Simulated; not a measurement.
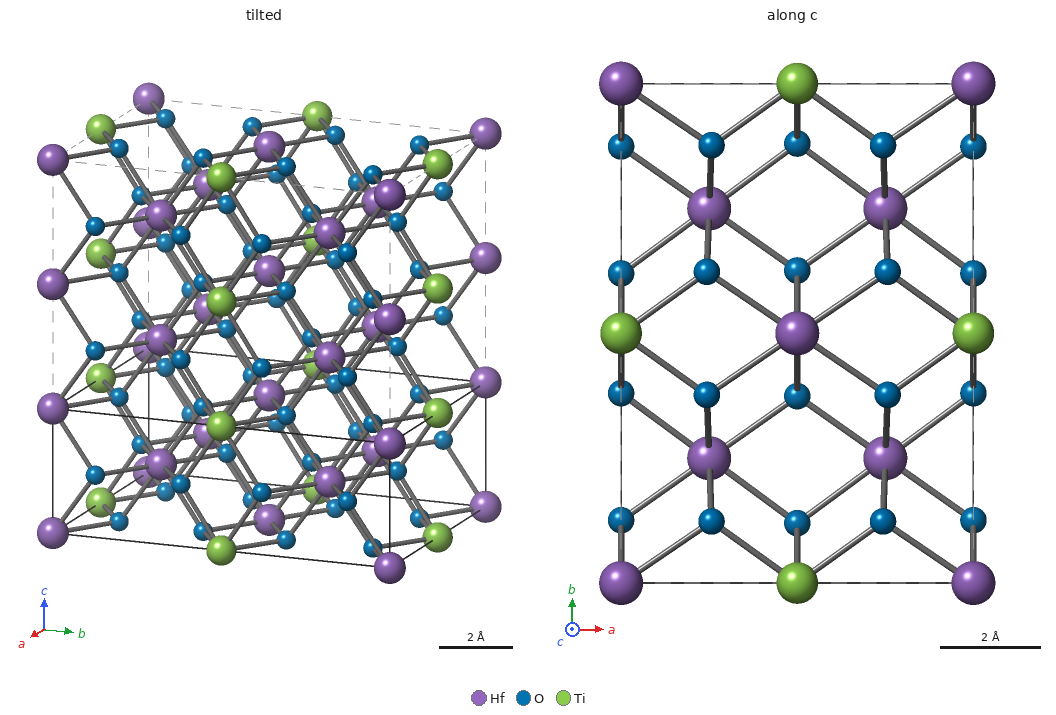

We look at a ball-and-stick model of the crystal slightly off an axis and along the c axis. One conventional unit cell is drawn solid; the view covers 1×1×3 cells.

Hf3TiO8, space group Cmmm (No. 65), a = 7.05 Å, b = 10.00 Å, c = 3.54 Å, α = 90.00°, β = 90.00°, γ = 90.00°.

Computational set-up: difference of finished runs, DFT, r2SCAN, plane waves, PAW, E_cut = 500 eV.

Question: Does it come out as a metal, or with a gap?

Answer: A semiconductor at this level, with a gap of 2.06 eV.

Its origin is a structure type filled with these elements by a generator (whether the compound takes this form wasn't checked). Earlier steps of the study may have refined or changed the cell and positions. A calculation with the program used it as input.
